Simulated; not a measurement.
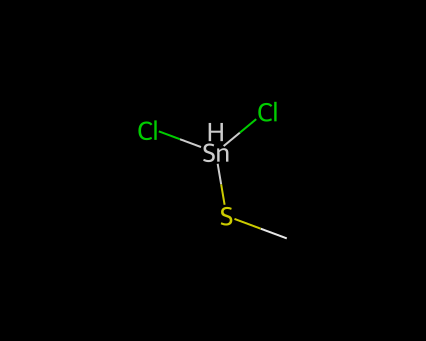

Skeletal drawing of a molecule.

> Give its SMILES.

C[S][SnH]([Cl])[Cl]

> What is the molecular formula?

CH4Cl2SSn.

> An optimisation with PBE0-D4/def2-TZVP gave a structure of which point group?

Cs. Other conformers may differ.

More results for the same structure follow; atom numbers are the same in all pictures, views and colours differ. The geometry was computed by an optimisation with PBE0-D4/def2-TZVP.

## Dipole moment

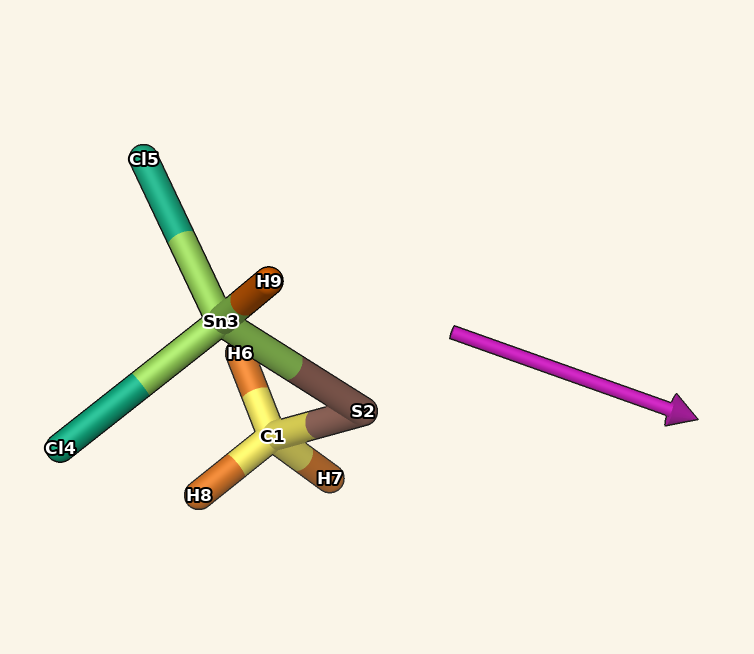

The arrow beside the molecule shows the direction of the dipole moment, from the negative to the positive end (its length means nothing). Properties computed with RKS ωB97M-V/def2-TZVPP, core potentials on Sn.

> How large is the dipole moment?

1.56 D; it points from the side of Cl4, Cl5 to the side of H7 (the outermost atoms at the two ends).

## Levels of theory compared

Program: an electronic-structure code.

Tabulate HOMO energy (eV), HOMO–LUMO gap (eV) at these levels: B97M-V/def2-TZVPP; BLYP-D4/def2-TZVPP; PBE-D4/def2-TZVPP; PBE0-D4/def2-QZVPP; SPW92 (LDA)/def2-TZVPP; r2SCAN-D4/def2-TZVPP; r2SCAN0-D4/def2-TZVPP; r2SCANh-D4/def2-TZVPP; revPBE-D4/def2-TZVPP; ωB97M-V/def2-TZVPP; ωB97X-V/def2-TZVPP.

| level | HOMO energy (eV) | HOMO–LUMO gap (eV) |
| --- | --- | --- |
| B97M-V/def2-TZVPP | −6.66 | 4.23 |
| BLYP-D4/def2-TZVPP | −6.13 | 3.49 |
| PBE-D4/def2-TZVPP | −6.29 | 3.58 |
| PBE0-D4/def2-QZVPP | −7.55 | 5.68 |
| SPW92 (LDA)/def2-TZVPP | −6.40 | 3.43 |
| r2SCAN-D4/def2-TZVPP | −6.57 | 4.06 |
| r2SCAN0-D4/def2-TZVPP | −7.70 | 6.01 |
| r2SCANh-D4/def2-TZVPP | −7.02 | 4.84 |
| revPBE-D4/def2-TZVPP | −6.24 | 3.63 |
| ωB97M-V/def2-TZVPP | −9.71 | 9.88 |
| ωB97X-V/def2-TZVPP | −9.89 | 10.17 |

## Vibrations

Harmonic vibrations computed with RKS PBE0-D4/def2-TZVP, core potentials on Sn at a stationary point of the same level.

> How many vibrational modes are there, and where do they lie?

21 modes: 40, 93, 110, 116, 146, 200, 365, 373, 385, 542, 556, 717, 978, 986, 1350, 1465, 1476, 1986, 3069, 3165, 3169 cm⁻¹.

Run times: 13 timed runs behind this (inputs of 9 atoms) took 2.6 s to 4 min of wall time each (median 7 s), on 4 threads (processor not recorded). For example: revPBE-D4/def2-TZVPP single point, 3.7 s; BLYP-D4/def2-TZVPP single point, 3.9 s; r2SCAN0-D4/def2-TZVPP single point, 7 s; B97M-V/def2-TZVPP single point, 12 s; wB97M-V/def2-TZVPP single point, 14 s; PBE0-D4/def2-TZVP vibrational analysis, 4 min. Each time covers all that its run computed. The program was a development build.
